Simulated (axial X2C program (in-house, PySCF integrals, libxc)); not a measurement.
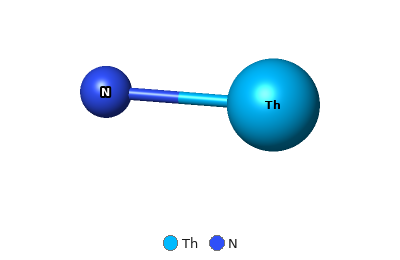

The molecule at the reference distance of 1.830 Å.

## Relativistic diatomic calculation, with input and output: ThN⁻

- system: ThN⁻. The reference is closed-shell ThN⁻; the roots are vertical excitation energies. The distance is the PBE0 minimum at charge −1.
- method: EOM-EE-CCSD, two-component X2C with atomic mean-field Coulomb and Gaunt terms, Th dyall-cv3z, N dyall-av3z (cores contracted) (axial X2C program (in-house, PySCF integrals, libxc))

**Results in brief**

| quantity | value |
| --- | --- |
| outcome | converged |
| HF energy of the reference ThN⁻ | −26526.82511 hartree |
| MP2 energy of the reference ThN⁻ | −26527.39809 hartree |
| CCSD energy of the reference ThN⁻ (with the MP2 share of the virtual spinors left out of the coupled-cluster step) | −26527.38657 hartree |
| CCSD(T) energy of the reference ThN⁻ | −26527.40517 hartree |
| T1 diagnostic (spinor form; for a closed shell √2 times the usual value) | 0.047 |
| hardware | 1 thread of Arm Neoverse V2, 24 GiB of memory available, shared host |
| wall time | 64 s |
| peak memory | 1.1 GiB |

**Input**
```
{"zs": [90, 7], "q": -1, "bas": ["dyall-cv3z", "dyall-av3z"], "r0": 2.03, "eom": "ee", "thr": -2.0, "nmax": 88}
```

The line is the task of a batch: nuclear charges, charge, bases, a first guess of the distance and further settings. This report covers the levels named above. The log is that of the reference distance 1.83 Å.

Launched within a batch (the task file carries these settings):
```bash
python <driver script> task.json out
```

**Log**
```
two-component X2C + atomic mean field  HF
basis functions 284  fitting functions 1231  grid points 5078
iter        total energy     max residual
   1     -26526.780418382     1.39e+00
   2     -26526.821677595     1.07e-02
   3     -26526.823700630     1.33e-01
   4     -26526.824961372     2.11e-02
   5     -26526.825073360     1.24e-02
   6     -26526.825105456     3.37e-03
   7     -26526.825109585     1.28e-03
   8     -26526.825110613     5.26e-04
   9     -26526.825110879     1.84e-05
  10     -26526.825110913     4.89e-05
  11     -26526.825110924     2.12e-05
  12     -26526.825110925     2.81e-06
  13     -26526.825110926     4.48e-06
  14     -26526.825110926     1.79e-06
converged
one-electron -36380.11659445  Coulomb 10165.28687999  exact exchange -465.95519188  xc functional 0.00000000  nuclear repulsion 182.17576114  atomic mean-field constant -28.21596572
correlated 18  virtual 380  natural virtual 84  E(MP2) -0.572975043  MP2 remainder -0.169398203
iter   CCSD correlation   residual
   1     -0.369798142   2.50e-01
   2     -0.386446421   1.34e-01
   3     -0.391278318   4.94e-02
   4     -0.391853582   2.36e-02
   5     -0.391978622   9.33e-03
   6     -0.392042424   4.66e-03
   7     -0.392043413   2.14e-03
   8     -0.392033391   1.13e-03
   9     -0.392068690   6.42e-04
  10     -0.392055675   3.36e-04
  11     -0.392062318   1.88e-04
  12     -0.392060840   9.79e-05
  13     -0.392059682   5.09e-05
  14     -0.392059570   2.89e-05
  15     -0.392059390   1.71e-05
  16     -0.392059191   1.02e-05
  17     -0.392059198   5.35e-06
(T) -0.01860260241406942  T1 0.0472  D1 0.1137  max T2 0.088
EOM-EE-CCSD roots
2*Omega      energy/Eh   energy/eV  one-particle weight
    0       0.04098739      1.1153      0.975
    0       0.04149751      1.1292      0.975
    0       0.07301513      1.9868      0.972
    0       0.08743843      2.3793      0.937
    0       0.09894063      2.6923      0.897
    2       0.04536677      1.2345      0.972
    2       0.05021905      1.3665      0.961
    2       0.07261455      1.9759      0.965
    2       0.07577879      2.0620      0.909
    4       0.05024491      1.3672      0.969
    4       0.05329299      1.4502      0.963
    4       0.07019665      1.9101      0.880
    6       0.05694606      1.5496      0.961
```

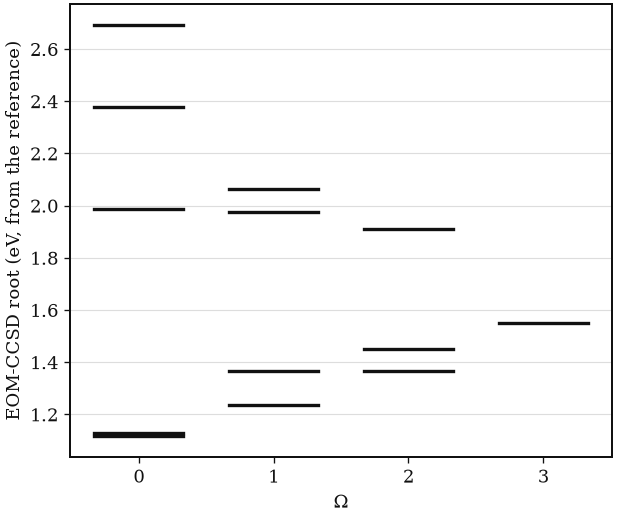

EOM-CCSD roots by Ω at 1.83 Å. The lowest has Ω = 0 and lies at 1.115 eV, with one-particle weight 0.98.
